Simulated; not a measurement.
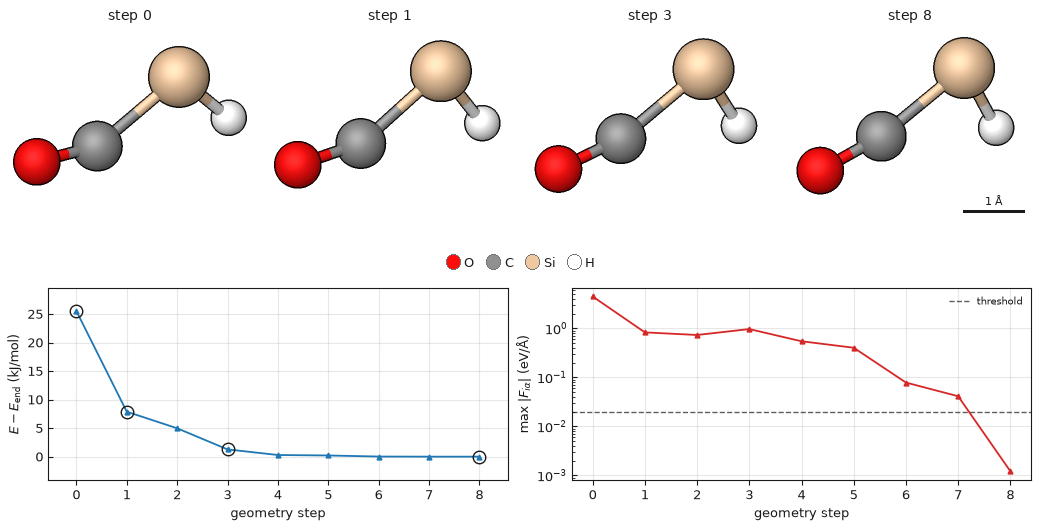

Frames of a relaxation of CHOSi (multiplicity 2), marked on the history of the run. Style: ball-and-stick. Shown at a tilt.

The run was meant to prepare an end point of a later path (hydrogen shift) calculation, from a guessed geometry; whether the relaxed structure still is that end point isn't judged here.

Level of theory: UKS B3LYP-D4/STO-3G. Set-up: collinear spin; force threshold 0.02 eV/Å; at most 50 steps.

What happens along the run?

Answer. The energy falls by 25.5 kJ/mol in 8 geometry steps. The largest force component goes from 4.5 to 0.0012 eV/Å. The H atom moves most after the best rigid fit: 0.27 Å. Largest moves by element: H 0.27 Å, O 0.20 Å, C 0.18 Å, Si 0.17 Å. Near-neighbour distances that change, for instance: C–O 1.179 → 1.217 Å, H–Si 1.465 → 1.487 Å, C–Si 1.782 → 1.791 Å. Bond angles that change, for instance: O–C–Si 148.9° → 166.9°, C–Si–H 104.2° → 88.8°. Cost: 10 s on 1 thread of Arm Neoverse V1, with other jobs on the host, peak memory 0.1 GiB. From step 0 to 1: the H atom moves most (0.14 Å), energy −17.6 kJ/mol. From step 1 to 3: the C atom moves most (0.09 Å), energy −6.61 kJ/mol. From step 3 to 8: the H atom moves most (0.06 Å), energy −1.27 kJ/mol.

Limits of the set-up: STO-3G is a minimal basis, so the numbers are rough.
